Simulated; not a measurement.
# CH7N3Si (SMILES NC=N[SiH2]N): what the fields show

Input file:

```
crystal:
  periodic: [false, false, false]
  atoms:
    - { symbol: "N", position_ang: [-1.8639, 1.4917, -0.3777] }
    - { symbol: C, position_ang: [-1.1645, 0.4051, -0.4253] }
    - { symbol: "N", position_ang: [-0.0681, 0.34, 0.1741] }
    - { symbol: Si, position_ang: [0.8664, -1.1631, 0.0594] }
    - { symbol: "N", position_ang: [2.1708, -0.7886, 0.944] }
    - { symbol: H, position_ang: [-2.4612, 1.767, -1.2143] }
    - { symbol: H, position_ang: [-1.3755, 2.3342, -0.0146] }
    - { symbol: H, position_ang: [-1.5925, -0.3824, -1.0261] }
    - { symbol: H, position_ang: [1.1681, -1.4203, -1.2972] }
    - { symbol: H, position_ang: [0.0361, -2.2397, 0.7635] }
    - { symbol: H, position_ang: [1.8114, -0.4781, 1.8891] }
    - { symbol: H, position_ang: [2.5499, 0.079, 0.559] }
basis:
  gaussian: { orbitals: def2-SVP }
hamiltonian:
  xc: pbe0
  dispersion: d4
relax:
  f_tol: 0.015
  max_steps: 40
output:
  orbitals: {}
```

Command:

```sh
dft run input.yaml --threads 2 --pin off --max-ram 3072MiB --backend cpu --events-out ev --progress --plain --runs-dir out
```

The fields are those of the relaxed geometry.

Method: RKS PBE0-D4/def2-SVP.

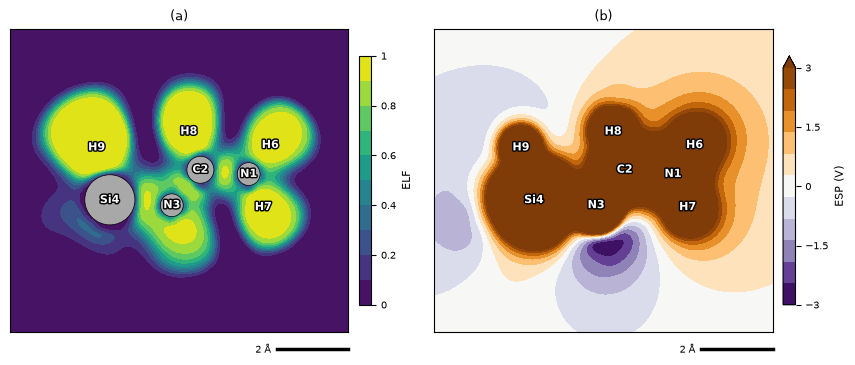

Figure 1. (a) electron localisation function; (b) molecular electrostatic potential on the plane of atoms N3, Si4 and H9. Grey discs cover the atomic cores in the ELF map.

What do the fields say about this system?

Answer.
- Atoms in the plane: N, C, Si and H.
- C–N (1.27 Å): the ELF peaks at about 0.90 between the atoms (a covalent bond).
- Si–N (1.74 Å): the ELF peaks at about 0.90 between the atoms; a polar covalent bond.
- N–H (1.01 Å): the ELF climbs to about 1 towards the hydrogen, as it does in any bond to H; a covalent bond by its length.
- C–N (1.35 Å): the ELF peaks at about 0.90 between the atoms (a covalent bond).
- C–H (1.11 Å): the ELF climbs to about 1 towards the hydrogen; a covalent bond by its length.
- The ELF also peaks beside N3, away from the bonds: lone-pair regions.
- In this plane, outside the dense part of the molecule, the potential is most negative (−2.9 V) near N3.

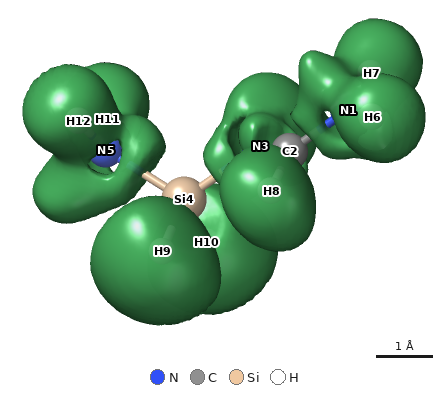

Figure 2. Isosurface of the ELF at 0.75 (green), seen at a tilt. Core shells and regions of very low density are left out.

Where are the electrons localised?

Answer. The surface consists of three regions around hydrogen nuclei, one region on N in which the atom's valence shell and bonds are merged and two joined regions spread over several atoms (H, N), in which their bonds and any lone pairs are merged.


 Si–N (1.73 Å): the ELF peaks at about 0.90 between the atoms; a polar covalent bond.

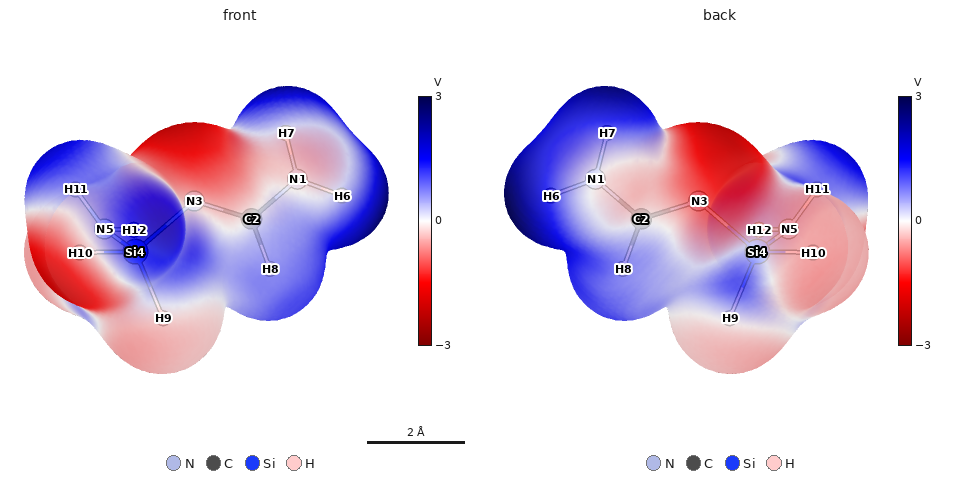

Figure 3. The molecular electrostatic potential painted on the density surface at 0.004 e/bohr³, seen from the front and from behind; the colour scale runs from red (negative) to blue (positive).

Which sites attract a positive test charge, and which a negative one?

Answer. A positive charge is drawn to the negative regions and a negative charge to the positive ones. The most negative region (about −2.1 V) lies over N3, the most positive (about +2.9 V) over H6. N3 is a likely acceptor of a hydrogen bond.

Run time: the PBE0-D4/def2-SVP relaxation behind this (12 atoms in its input) took 46 s (wall time) on 2 threads of Arm Neoverse V1, with a peak memory of 0.24 GiB. The host was shared, and the program was a development build.
